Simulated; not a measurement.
## Molecular dynamics, with input and output: C$_{2}$H$_{5}$NOSi (part 1 of 3)

C$_{2}$H$_{5}$NOSi, computed with RKS PBE-D4/def2-SVP.

It belongs to a series of runs on one base structure; here: dynamics from the highest image of the converged band. Figures and captions count atoms from 1; the log counts them from 0 in places.

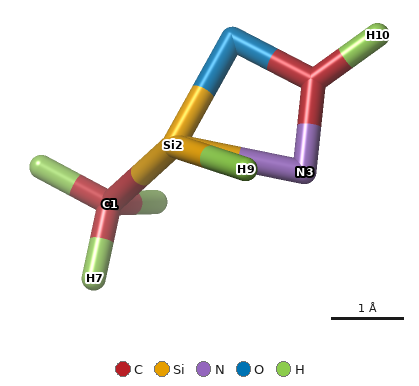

Figure 1. The starting structure (stick view, seen at a tilt; atoms are numbered from 1 in the order of the input). Bond lengths as drawn: C–H 1.11 Å, C–N 1.33 Å, C–O 1.34 Å, C–Si 1.88 Å, H–Si 1.64 Å, N–Si 1.88 Å and O–Si 1.81 Å.

## Input file
```yaml
crystal:
  periodic: [false, false, false]
  atoms:
    - { symbol: C, position_ang: [-1.712273, -0.311484, -0.069094] }
    - { symbol: Si, position_ang: [-0.06371, 0.096262, 0.744632] }
    - { symbol: "N", position_ang: [1.437547, -0.746337, -0.016553] }
    - { symbol: C, position_ang: [1.751585, 0.483804, -0.406808] }
    - { symbol: O, position_ang: [0.77635, 1.383992, -0.211317] }
    - { symbol: H, position_ang: [-1.589964, -0.362043, -1.169534] }
    - { symbol: H, position_ang: [-2.066173, -1.293449, 0.305954] }
    - { symbol: H, position_ang: [-2.47714, 0.448452, 0.18759] }
    - { symbol: H, position_ang: [1.280434, -0.610591, 1.366524] }
    - { symbol: H, position_ang: [2.746544, 0.860193, -0.728494] }
basis:
  gaussian: { orbitals: def2-SVP }
hamiltonian:
  xc: pbe
  dispersion: d4
md:
  timestep: 0.5
  n_steps: 200
  ensemble: nve
  temperature: 100.0
  initial_velocities: maxwell_boltzmann
  seed: 10114
```

Launched with:
```bash
dft run input.yaml --threads 2 --pin off --max-ram 3072MiB --backend cpu --events-out ev --progress --plain --runs-dir out
```

## Output
```
Engine: dft, aarch64-unknown-linux-gnu
Functional definition: PBE
  parameter kappa = 0.804
  parameter beta = 0.06672455060314922
  exchange = pbe_x(kappa = kappa, mu = beta*pi^2/3)
  correlation = pbe_c(beta = beta)
1117 factors; their error is unknown
mean field evaluation 1: about -13537.6961 eV, gradient 7.5e1 eV
mean field evaluation 2: about -13474.4663 eV, gradient 1.6e2 eV
mean field evaluation 4: about -13549.5591 eV, gradient 2.1e1 eV
mean field evaluation 8: about -13550.7991 eV, gradient 8.2e-1 eV
mean field evaluation 16: about -13550.7284 eV, gradient 2.4e-4 eV
mean field -13550.72835362 eV, -497.9800819821 hartree, gradient 1.9e-5 eV, S^2 0.000000; 0 other end points of the search recorded, 0 dependent functions left out
the calculation of the forces begins
reference -13550.72838720 eV, -497.9800832159 hartree; 23, 23 occupied and 76, 76 virtual orbitals, 1117 factors
md step     0: t =     0.00 fs  T =   100.0 K  F+E_penalty+E_count = -13550.93217967 eV  E_kin = 0.103408 eV  conserved = -13550.82877167 eV  (30 SCF iters)
these checks for a lower state are left out or cut short: starts, cluster_reference, orbital_swaps, neighbouring_geometries, increment
1117 factors; their error is unknown
mean field -13550.72690860 eV, -497.9800288786 hartree, gradient 2.1e-5 eV, S^2 0.000000; 0 other end points of the search recorded, 0 dependent functions left out
the calculation of the forces begins
reference -13550.72694219 eV, -497.9800301129 hartree; 23, 23 occupied and 76, 76 virtual orbitals, 1117 factors
md step     1: t =     0.50 fs  T =    98.7 K  F+E_penalty+E_count = -13550.93080847 eV  E_kin = 0.102053 eV  conserved = -13550.82875516 eV  (33 SCF iters)
[... from here on the SCF iterations and repeated set-up lines of each step are left out, up to the last step ...]
md step     2: t =     1.00 fs  T =    95.1 K  F+E_penalty+E_count = -13550.92704441 eV  E_kin = 0.098335 eV  conserved = -13550.82870952 eV  (33 SCF iters)
md step     3: t =     1.50 fs  T =    89.9 K  F+E_penalty+E_count = -13550.92160960 eV  E_kin = 0.092962 eV  conserved = -13550.82864741 eV  (33 SCF iters)
md step     4: t =     2.00 fs  T =    84.0 K  F+E_penalty+E_count = -13550.91548635 eV  E_kin = 0.086902 eV  conserved = -13550.82858477 eV  (33 SCF iters)
md step     5: t =     2.50 fs  T =    78.5 K  F+E_penalty+E_count = -13550.90966755 eV  E_kin = 0.081132 eV  conserved = -13550.82853588 eV  (33 SCF iters)
md step     6: t =     3.00 fs  T =    73.9 K  F+E_penalty+E_count = -13550.90492996 eV  E_kin = 0.076420 eV  conserved = -13550.82851014 eV  (34 SCF iters)
md step     7: t =     3.50 fs  T =    70.8 K  F+E_penalty+E_count = -13550.90168918 eV  E_kin = 0.073181 eV  conserved = -13550.82850857 eV  (33 SCF iters)
md step     8: t =     4.00 fs  T =    69.1 K  F+E_penalty+E_count = -13550.89997653 eV  E_kin = 0.071451 eV  conserved = -13550.82852550 eV  (34 SCF iters)
md step     9: t =     4.50 fs  T =    68.6 K  F+E_penalty+E_count = -13550.89953400 eV  E_kin = 0.070985 eV  conserved = -13550.82854886 eV  (34 SCF iters)
md step    10: t =     5.00 fs  T =    69.1 K  F+E_penalty+E_count = -13550.90000303 eV  E_kin = 0.071439 eV  conserved = -13550.82856448 eV  (32 SCF iters)
md step    11: t =     5.50 fs  T =    70.2 K  F+E_penalty+E_count = -13550.90114999 eV  E_kin = 0.072590 eV  conserved = -13550.82855982 eV  (32 SCF iters)
md step    12: t =     6.00 fs  T =    72.1 K  F+E_penalty+E_count = -13550.90306388 eV  E_kin = 0.074536 eV  conserved = -13550.82852774 eV  (33 SCF iters)
md step    13: t =     6.50 fs  T =    75.2 K  F+E_penalty+E_count = -13550.90626483 eV  E_kin = 0.077795 eV  conserved = -13550.82847017 eV  (33 SCF iters)
md step    14: t =     7.00 fs  T =    80.5 K  F+E_penalty+E_count = -13550.91167724 eV  E_kin = 0.083281 eV  conserved = -13550.82839671 eV  (32 SCF iters)
md step    15: t =     7.50 fs  T =    89.1 K  F+E_penalty+E_count = -13550.92047032 eV  E_kin = 0.092146 eV  conserved = -13550.82832385 eV  (32 SCF iters)
md step    16: t =     8.00 fs  T =   102.1 K  F+E_penalty+E_count = -13550.93380447 eV  E_kin = 0.105536 eV  conserved = -13550.82826819 eV  (32 SCF iters)
md step    17: t =     8.50 fs  T =   120.2 K  F+E_penalty+E_count = -13550.95257577 eV  E_kin = 0.124336 eV  conserved = -13550.82824023 eV  (31 SCF iters)
md step    18: t =     9.00 fs  T =   144.1 K  F+E_penalty+E_count = -13550.97725745 eV  E_kin = 0.149018 eV  conserved = -13550.82823985 eV  (31 SCF iters)
md step    19: t =     9.50 fs  T =   173.7 K  F+E_penalty+E_count = -13551.00790710 eV  E_kin = 0.179651 eV  conserved = -13550.82825594 eV  (33 SCF iters)
md step    20: t =    10.00 fs  T =   209.0 K  F+E_penalty+E_count = -13551.04434298 eV  E_kin = 0.216072 eV  conserved = -13550.82827145 eV  (33 SCF iters)
md step    21: t =    10.50 fs  T =   249.6 K  F+E_penalty+E_count = -13551.08641778 eV  E_kin = 0.258148 eV  conserved = -13550.82826965 eV  (33 SCF iters)
md step    22: t =    11.00 fs  T =   296.0 K  F+E_penalty+E_count = -13551.13428262 eV  E_kin = 0.306041 eV  conserved = -13550.82824202 eV  (33 SCF iters)
md step    23: t =    11.50 fs  T =   348.5 K  F+E_penalty+E_count = -13551.18853224 eV  E_kin = 0.360341 eV  conserved = -13550.82819106 eV  (33 SCF iters)
md step    24: t =    12.00 fs  T =   408.1 K  F+E_penalty+E_count = -13551.25017597 eV  E_kin = 0.422045 eV  conserved = -13550.82813048 eV  (32 SCF iters)
md step    25: t =    12.50 fs  T =   476.1 K  F+E_penalty+E_count = -13551.32043487 eV  E_kin = 0.492354 eV  conserved = -13550.82808115 eV  (32 SCF iters, 3 dispersion substeps)
md step    26: t =    13.00 fs  T =   553.5 K  F+E_penalty+E_count = -13551.40042246 eV  E_kin = 0.572357 eV  conserved = -13550.82806569 eV  (31 SCF iters, 3 dispersion substeps)
md step    27: t =    13.50 fs  T =   640.9 K  F+E_penalty+E_count = -13551.49079415 eV  E_kin = 0.662691 eV  conserved = -13550.82810330 eV  (31 SCF iters, 3 dispersion substeps)
md step    28: t =    14.00 fs  T =   738.1 K  F+E_penalty+E_count = -13551.59145057 eV  E_kin = 0.763246 eV  conserved = -13550.82820501 eV  (31 SCF iters, 3 dispersion substeps)
md step    29: t =    14.50 fs  T =   844.2 K  F+E_penalty+E_count = -13551.70136210 eV  E_kin = 0.872990 eV  conserved = -13550.82837240 eV  (31 SCF iters, 3 dispersion substeps)
md step    30: t =    15.00 fs  T =   957.3 K  F+E_penalty+E_count = -13551.81854168 eV  E_kin = 0.989944 eV  conserved = -13550.82859767 eV  (31 SCF iters, 3 dispersion substeps)
md step    31: t =    15.50 fs  T =  1074.7 K  F+E_penalty+E_count = -13551.94016577 eV  E_kin = 1.111301 eV  conserved = -13550.82886477 eV  (31 SCF iters, 3 dispersion substeps)
md step    32: t =    16.00 fs  T =  1193.0 K  F+E_penalty+E_count = -13552.06282245 eV  E_kin = 1.233671 eV  conserved = -13550.82915168 eV  (30 SCF iters, 3 dispersion substeps)
md step    33: t =    16.50 fs  T =  1308.8 K  F+E_penalty+E_count = -13552.18284900 eV  E_kin = 1.353417 eV  conserved = -13550.82943222 eV  (30 SCF iters, 3 dispersion substeps)
md step    34: t =    17.00 fs  T =  1418.7 K  F+E_penalty+E_count = -13552.29671271 eV  E_kin = 1.467029 eV  conserved = -13550.82968407 eV  (31 SCF iters, 3 dispersion substeps)
md step    35: t =    17.50 fs  T =  1519.7 K  F+E_penalty+E_count = -13552.40133901 eV  E_kin = 1.571447 eV  conserved = -13550.82989228 eV  (30 SCF iters, 3 dispersion substeps)
md step    36: t =    18.00 fs  T =  1609.4 K  F+E_penalty+E_count = -13552.49431312 eV  E_kin = 1.664261 eV  conserved = -13550.83005234 eV  (31 SCF iters, 3 dispersion substeps)
md step    37: t =    18.50 fs  T =  1686.3 K  F+E_penalty+E_count = -13552.57392907 eV  E_kin = 1.743761 eV  conserved = -13550.83016846 eV  (30 SCF iters, 3 dispersion substeps)
md step    38: t =    19.00 fs  T =  1749.2 K  F+E_penalty+E_count = -13552.63910328 eV  E_kin = 1.808853 eV  conserved = -13550.83025075 eV  (31 SCF iters, 3 dispersion substeps)
md step    39: t =    19.50 fs  T =  1797.6 K  F+E_penalty+E_count = -13552.68920455 eV  E_kin = 1.858896 eV  conserved = -13550.83030842 eV  (30 SCF iters, 3 dispersion substeps)
md step    40: t =    20.00 fs  T =  1831.2 K  F+E_penalty+E_count = -13552.72390120 eV  E_kin = 1.893556 eV  conserved = -13550.83034501 eV  (30 SCF iters, 3 dispersion substeps)
md step    41: t =    20.50 fs  T =  1849.7 K  F+E_penalty+E_count = -13552.74310230 eV  E_kin = 1.912746 eV  conserved = -13550.83035612 eV  (30 SCF iters, 3 dispersion substeps)
md step    42: t =    21.00 fs  T =  1853.5 K  F+E_penalty+E_count = -13552.74701412 eV  E_kin = 1.916679 eV  conserved = -13550.83033505 eV  (31 SCF iters, 3 dispersion substeps)
md step    43: t =    21.50 fs  T =  1843.2 K  F+E_penalty+E_count = -13552.73625372 eV  E_kin = 1.905979 eV  conserved = -13550.83027445 eV  (31 SCF iters, 3 dispersion substeps)
md step    44: t =    22.00 fs  T =  1819.8 K  F+E_penalty+E_count = -13552.71195575 eV  E_kin = 1.881781 eV  conserved = -13550.83017491 eV  (31 SCF iters, 3 dispersion substeps)
md step    45: t =    22.50 fs  T =  1784.9 K  F+E_penalty+E_count = -13552.67578301 eV  E_kin = 1.845740 eV  conserved = -13550.83004316 eV  (30 SCF iters, 3 dispersion substeps)
md step    46: t =    23.00 fs  T =  1740.6 K  F+E_penalty+E_count = -13552.62982873 eV  E_kin = 1.799936 eV  conserved = -13550.82989304 eV  (31 SCF iters, 3 dispersion substeps)
md step    47: t =    23.50 fs  T =  1689.1 K  F+E_penalty+E_count = -13552.57641800 eV  E_kin = 1.746678 eV  conserved = -13550.82974037 eV  (31 SCF iters, 3 dispersion substeps)
md step    48: t =    24.00 fs  T =  1632.6 K  F+E_penalty+E_count = -13552.51786180 eV  E_kin = 1.688261 eV  conserved = -13550.82960081 eV  (31 SCF iters, 3 dispersion substeps)
md step    49: t =    24.50 fs  T =  1573.1 K  F+E_penalty+E_count = -13552.45622840 eV  E_kin = 1.626744 eV  conserved = -13550.82948458 eV  (31 SCF iters, 3 dispersion substeps)
md step    50: t =    25.00 fs  T =  1512.3 K  F+E_penalty+E_count = -13552.39319563 eV  E_kin = 1.563800 eV  conserved = -13550.82939536 eV  (31 SCF iters, 3 dispersion substeps)
md step    51: t =    25.50 fs  T =  1451.2 K  F+E_penalty+E_count = -13552.33000522 eV  E_kin = 1.500674 eV  conserved = -13550.82933083 eV  (31 SCF iters, 3 dispersion substeps)
md step    52: t =    26.00 fs  T =  1390.8 K  F+E_penalty+E_count = -13552.26751091 eV  E_kin = 1.438227 eV  conserved = -13550.82928401 eV  (31 SCF iters, 3 dispersion substeps)
md step    53: t =    26.50 fs  T =  1331.7 K  F+E_penalty+E_count = -13552.20629585 eV  E_kin = 1.377050 eV  conserved = -13550.82924560 eV  (32 SCF iters, 3 dispersion substeps)
md step    54: t =    27.00 fs  T =  1274.2 K  F+E_penalty+E_count = -13552.14682471 eV  E_kin = 1.317618 eV  conserved = -13550.82920637 eV  (31 SCF iters, 3 dispersion substeps)
md step    55: t =    27.50 fs  T =  1218.9 K  F+E_penalty+E_count = -13552.08959055 eV  E_kin = 1.260430 eV  conserved = -13550.82916075 eV  (31 SCF iters, 3 dispersion substeps)
md step    56: t =    28.00 fs  T =  1166.4 K  F+E_penalty+E_count = -13552.03520898 eV  E_kin = 1.206100 eV  conserved = -13550.82910872 eV  (31 SCF iters, 3 dispersion substeps)
md step    57: t =    28.50 fs  T =  1117.3 K  F+E_penalty+E_count = -13551.98441809 eV  E_kin = 1.155362 eV  conserved = -13550.82905644 eV  (31 SCF iters, 3 dispersion substeps)
md step    58: t =    29.00 fs  T =  1072.4 K  F+E_penalty+E_count = -13551.93796138 eV  E_kin = 1.108942 eV  conserved = -13550.82901896 eV  (32 SCF iters, 3 dispersion substeps)
md step    59: t =    29.50 fs  T =  1032.2 K  F+E_penalty+E_count = -13551.89635360 eV  E_kin = 1.067341 eV  conserved = -13550.82901305 eV  (30 SCF iters, 3 dispersion substeps)
md step    60: t =    30.00 fs  T =   996.6 K  F+E_penalty+E_count = -13551.85960663 eV  E_kin = 1.030553 eV  conserved = -13550.82905346 eV  (32 SCF iters, 3 dispersion substeps)
md step    61: t =    30.50 fs  T =   965.0 K  F+E_penalty+E_count = -13551.82700416 eV  E_kin = 0.997856 eV  conserved = -13550.82914778 eV  (33 SCF iters, 3 dispersion substeps)
md step    62: t =    31.00 fs  T =   935.8 K  F+E_penalty+E_count = -13551.79701143 eV  E_kin = 0.967720 eV  conserved = -13550.82929100 eV  (32 SCF iters, 3 dispersion substeps)
md step    63: t =    31.50 fs  T =   907.0 K  F+E_penalty+E_count = -13551.76738174 eV  E_kin = 0.937918 eV  conserved = -13550.82946373 eV  (32 SCF iters, 3 dispersion substeps)
md step    64: t =    32.00 fs  T =   876.0 K  F+E_penalty+E_count = -13551.73548276 eV  E_kin = 0.905849 eV  conserved = -13550.82963347 eV  (33 SCF iters, 3 dispersion substeps)
md step    65: t =    32.50 fs  T =   840.4 K  F+E_penalty+E_count = -13551.69882410 eV  E_kin = 0.869067 eV  conserved = -13550.82975720 eV  (33 SCF iters, 3 dispersion substeps)
md step    66: t =    33.00 fs  T =   798.7 K  F+E_penalty+E_count = -13551.65574142 eV  E_kin = 0.825956 eV  conserved = -13550.82978535 eV  (33 SCF iters, 3 dispersion substeps)
md step    67: t =    33.50 fs  T =   750.9 K  F+E_penalty+E_count = -13551.60615467 eV  E_kin = 0.776483 eV  conserved = -13550.82967135 eV  (33 SCF iters, 3 dispersion substeps)
md step    68: t =    34.00 fs  T =   699.0 K  F+E_penalty+E_count = -13551.55224893 eV  E_kin = 0.722860 eV  conserved = -13550.82938851 eV  (33 SCF iters, 3 dispersion substeps)
md step    69: t =    34.50 fs  T =   647.8 K  F+E_penalty+E_count = -13551.49884136 eV  E_kin = 0.669894 eV  conserved = -13550.82894691 eV  (32 SCF iters, 3 dispersion substeps)
md step    70: t =    35.00 fs  T =   604.1 K  F+E_penalty+E_count = -13551.45313913 eV  E_kin = 0.624724 eV  conserved = -13550.82841506 eV  (33 SCF iters, 3 dispersion substeps)
md step    71: t =    35.50 fs  T =   576.1 K  F+E_penalty+E_count = -13551.42361121 eV  E_kin = 0.595690 eV  conserved = -13550.82792166 eV  (33 SCF iters, 3 dispersion substeps)
md step    72: t =    36.00 fs  T =   570.9 K  F+E_penalty+E_count = -13551.41798384 eV  E_kin = 0.590360 eV  conserved = -13550.82762347 eV  (32 SCF iters, 3 dispersion substeps)
md step    73: t =    36.50 fs  T =   593.0 K  F+E_penalty+E_count = -13551.44086174 eV  E_kin = 0.613219 eV  conserved = -13550.82764292 eV  (32 SCF iters, 3 dispersion substeps)
md step    74: t =    37.00 fs  T =   642.0 K  F+E_penalty+E_count = -13551.49190709 eV  E_kin = 0.663901 eV  conserved = -13550.82800576 eV  (32 SCF iters, 3 dispersion substeps)
md step    75: t =    37.50 fs  T =   712.6 K  F+E_penalty+E_count = -13551.56547625 eV  E_kin = 0.736854 eV  conserved = -13550.82862226 eV  (32 SCF iters, 3 dispersion substeps)
md step    76: t =    38.00 fs  T =   795.5 K  F+E_penalty+E_count = -13551.65198065 eV  E_kin = 0.822654 eV  conserved = -13550.82932619 eV  (32 SCF iters, 3 dispersion substeps)
md step    77: t =    38.50 fs  T =   880.4 K  F+E_penalty+E_count = -13551.74039088 eV  E_kin = 0.910443 eV  conserved = -13550.82994769 eV  (32 SCF iters, 3 dispersion substeps)
md step    78: t =    39.00 fs  T =   957.8 K  F+E_penalty+E_count = -13551.82082147 eV  E_kin = 0.990448 eV  conserved = -13550.83037332 eV  (30 SCF iters, 3 dispersion substeps)
md step    79: t =    39.50 fs  T =  1020.9 K  F+E_penalty+E_count = -13551.88630480 eV  E_kin = 1.055738 eV  conserved = -13550.83056651 eV  (31 SCF iters, 3 dispersion substeps)
md step    80: t =    40.00 fs  T =  1066.5 K  F+E_penalty+E_count = -13551.93342001 eV  E_kin = 1.102869 eV  conserved = -13550.83055140 eV  (31 SCF iters, 3 dispersion substeps)
md step    81: t =    40.50 fs  T =  1094.3 K  F+E_penalty+E_count = -13551.96196643 eV  E_kin = 1.131576 eV  conserved = -13550.83039005 eV  (31 SCF iters, 3 dispersion substeps)
md step    82: t =    41.00 fs  T =  1106.2 K  F+E_penalty+E_count = -13551.97407921 eV  E_kin = 1.143930 eV  conserved = -13550.83014902 eV  (31 SCF iters, 3 dispersion substeps)
md step    83: t =    41.50 fs  T =  1105.7 K  F+E_penalty+E_count = -13551.97322343 eV  E_kin = 1.143339 eV  conserved = -13550.82988441 eV  (31 SCF iters, 3 dispersion substeps)
md step    84: t =    42.00 fs  T =  1096.3 K  F+E_penalty+E_count = -13551.96333741 eV  E_kin = 1.133705 eV  conserved = -13550.82963265 eV  (32 SCF iters, 3 dispersion substeps)
md step    85: t =    42.50 fs  T =  1082.0 K  F+E_penalty+E_count = -13551.94825404 eV  E_kin = 1.118842 eV  conserved = -13550.82941183 eV  (30 SCF iters, 3 dispersion substeps)
md step    86: t =    43.00 fs  T =  1065.8 K  F+E_penalty+E_count = -13551.93139276 eV  E_kin = 1.102166 eV  conserved = -13550.82922652 eV  (30 SCF iters, 3 dispersion substeps)
md step    87: t =    43.50 fs  T =  1050.8 K  F+E_penalty+E_count = -13551.91565450 eV  E_kin = 1.086581 eV  conserved = -13550.82907357 eV  (31 SCF iters, 3 dispersion substeps)
md step    88: t =    44.00 fs  T =  1039.1 K  F+E_penalty+E_count = -13551.90343525 eV  E_kin = 1.074487 eV  conserved = -13550.82894861 eV  (31 SCF iters, 3 dispersion substeps)
md step    89: t =    44.50 fs  T =  1032.6 K  F+E_penalty+E_count = -13551.89668410 eV  E_kin = 1.067836 eV  conserved = -13550.82884850 eV  (31 SCF iters, 3 dispersion substeps)
md step    90: t =    45.00 fs  T =  1033.0 K  F+E_penalty+E_count = -13551.89695710 eV  E_kin = 1.068183 eV  conserved = -13550.82877386 eV  (31 SCF iters, 3 dispersion substeps)
md step    91: t =    45.50 fs  T =  1041.2 K  F+E_penalty+E_count = -13551.90542494 eV  E_kin = 1.076697 eV  conserved = -13550.82872785 eV  (32 SCF iters, 3 dispersion substeps)
md step    92: t =    46.00 fs  T =  1058.1 K  F+E_penalty+E_count = -13551.92283259 eV  E_kin = 1.094119 eV  conserved = -13550.82871393 eV  (32 SCF iters, 3 dispersion substeps)
md step    93: t =    46.50 fs  T =  1083.8 K  F+E_penalty+E_count = -13551.94944390 eV  E_kin = 1.120710 eV  conserved = -13550.82873399 eV  (32 SCF iters, 3 dispersion substeps)
md step    94: t =    47.00 fs  T =  1118.1 K  F+E_penalty+E_count = -13551.98500919 eV  E_kin = 1.156222 eV  conserved = -13550.82878739 eV  (32 SCF iters, 3 dispersion substeps)
md step    95: t =    47.50 fs  T =  1160.4 K  F+E_penalty+E_count = -13552.02876784 eV  E_kin = 1.199896 eV  conserved = -13550.82887222 eV  (31 SCF iters, 3 dispersion substeps)
md step    96: t =    48.00 fs  T =  1209.3 K  F+E_penalty+E_count = -13552.07946562 eV  E_kin = 1.250479 eV  conserved = -13550.82898625 eV  (32 SCF iters, 3 dispersion substeps)
md step    97: t =    48.50 fs  T =  1263.2 K  F+E_penalty+E_count = -13552.13536741 eV  E_kin = 1.306240 eV  conserved = -13550.82912760 eV  (31 SCF iters, 3 dispersion substeps)
md step    98: t =    49.00 fs  T =  1320.0 K  F+E_penalty+E_count = -13552.19427081 eV  E_kin = 1.364978 eV  conserved = -13550.82929307 eV  (30 SCF iters, 3 dispersion substeps)
md step    99: t =    49.50 fs  T =  1377.1 K  F+E_penalty+E_count = -13552.25354847 eV  E_kin = 1.424072 eV  conserved = -13550.82947693 eV  (31 SCF iters, 3 dispersion substeps)
md step   100: t =    50.00 fs  T =  1431.8 K  F+E_penalty+E_count = -13552.31023663 eV  E_kin = 1.480565 eV  conserved = -13550.82967153 eV  (31 SCF iters, 3 dispersion substeps)
md step   101: t =    50.50 fs  T =  1480.8 K  F+E_penalty+E_count = -13552.36116958 eV  E_kin = 1.531307 eV  conserved = -13550.82986298 eV  (31 SCF iters, 3 dispersion substeps)
md step   102: t =    51.00 fs  T =  1521.3 K  F+E_penalty+E_count = -13552.40318472 eV  E_kin = 1.573154 eV  conserved = -13550.83003098 eV  (31 SCF iters, 3 dispersion substeps)
md step   103: t =    51.50 fs  T =  1550.4 K  F+E_penalty+E_count = -13552.43341918 eV  E_kin = 1.603272 eV  conserved = -13550.83014754 eV  (31 SCF iters, 3 dispersion substeps)
```

The PBE-D4/def2-SVP dynamics run behind this (10 atoms in its input) took 4.7 min of wall time on 2 threads of Arm Neoverse V2, with a peak memory of 0.13 GiB. The host was shared, so the time is rough. The program was a development build.
